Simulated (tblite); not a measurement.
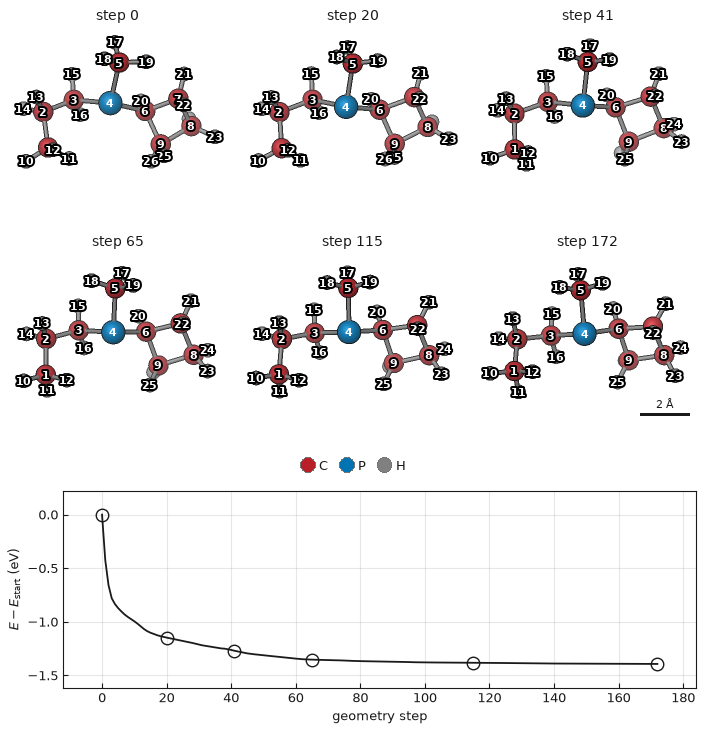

Frames of a relaxation of C$_{8}$H$_{17}$P, marked on the history of the run. A ball-and-stick model, seen at a tilt.

Method: tblite, GFN2-xTB geometry optimisation, gas phase. 

**What happens along the run?**

H26 moves most after the best rigid fit: 1.55 Å. By element the largest moves are H 1.55 Å, C 0.87 Å, P 0.30 Å. Some distances before and after: C2–C3 1.480 → 1.525 Å, C5–H17 1.127 → 1.089 Å, P4–C5 1.889 → 1.853 Å, P4–C6 1.830 → 1.862 Å. Bond angles that change, for instance: C3–P4–C5 110.5° → 99.1°, C3–P4–C6 106.3° → 96.4°, H23–C8–H24 117.9° → 108.8°. Groups turn about C1–C2 by about 40°, P4–C6 by about 40°, C6–C7 by about 30°. After 172 geometry steps the energy has fallen by 1.392 eV. From step 0 to 20: H24 moves most (0.35 Å), energy −1.147 eV. From step 20 to 41: H11 moves most (0.43 Å), energy −0.123 eV. From step 41 to 65: H10 moves most (0.53 Å), energy −0.083 eV. From step 65 to 115: H17 moves most (0.41 Å), energy −0.029 eV. From step 115 to 172: H12 moves most (0.48 Å), energy −0.011 eV.

```tsv
step	E − E(0), eV
0	0.0000
1	-0.4252
2	-0.6570
3	-0.7801
4	-0.8342
5	-0.8721
6	-0.9033
7	-0.9315
8	-0.9542
9	-0.9746
10	-0.9947
19	-1.1401
27	-1.1907
36	-1.2435
44	-1.2878
53	-1.3209
61	-1.3455
70	-1.3561
78	-1.3644
87	-1.3691
95	-1.3752
104	-1.3790
112	-1.3808
121	-1.3825
129	-1.3846
138	-1.3881
146	-1.3891
155	-1.3905
163	-1.3921
172	-1.3924
```
